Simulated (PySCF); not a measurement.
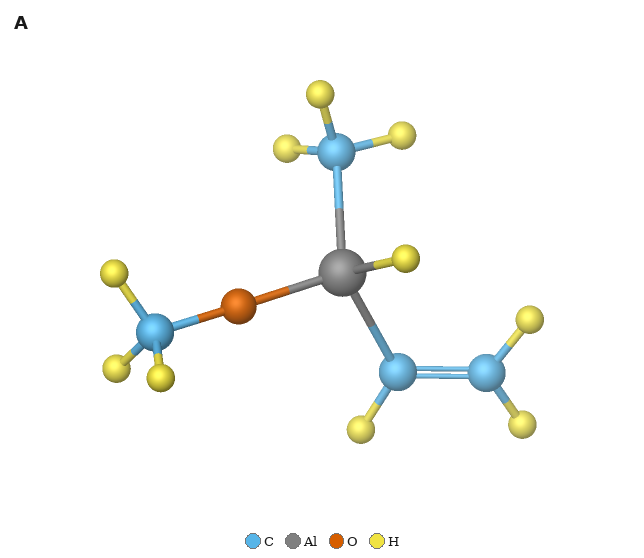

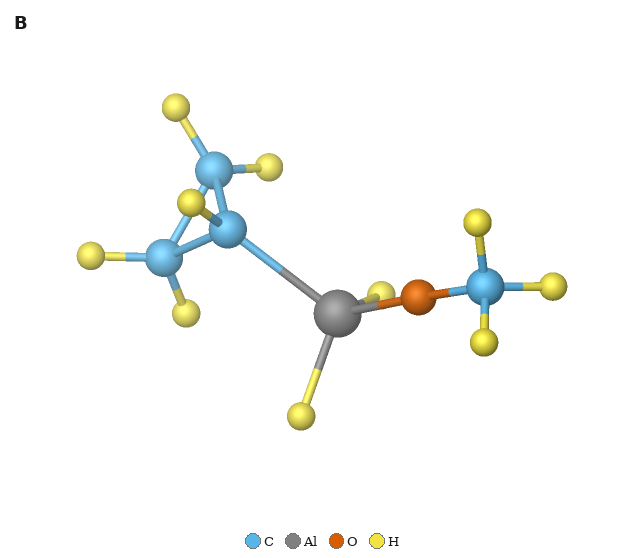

2 stationary structures of one formula. State: charge −1, singlet. Geometries: GFN2-xTB. Electronic energies: ωB97X-D/def2-SVPD (PySCF 2.14.0), without zero-point energy. No frequency run is at hand to confirm each as a minimum. Each is one conformer, not always the lowest.

Are they conformers, stereoisomers or constitutional isomers?

They are constitutional isomers of C4H10AlO(-): A `C=[CH][Al@@H-]([CH3])[O]C`, B `C[O][AlH2-][CH]1CC1`.

Which structure is the most stable?

A is lowest; B lies 49.8 kJ/mol above it.

The geometry is semi-empirical. Around Al such bond lengths and angles can be off by a tenth of an ångström or more and by several degrees, and values that hang on the shape move with them.

Run times: of two timed runs behind this (TDDFT wB97X-D/def2-SVPD; inputs of 16 atoms), the shorter took 54 s of wall time and the longer 56 s, on one thread (processor not recorded).
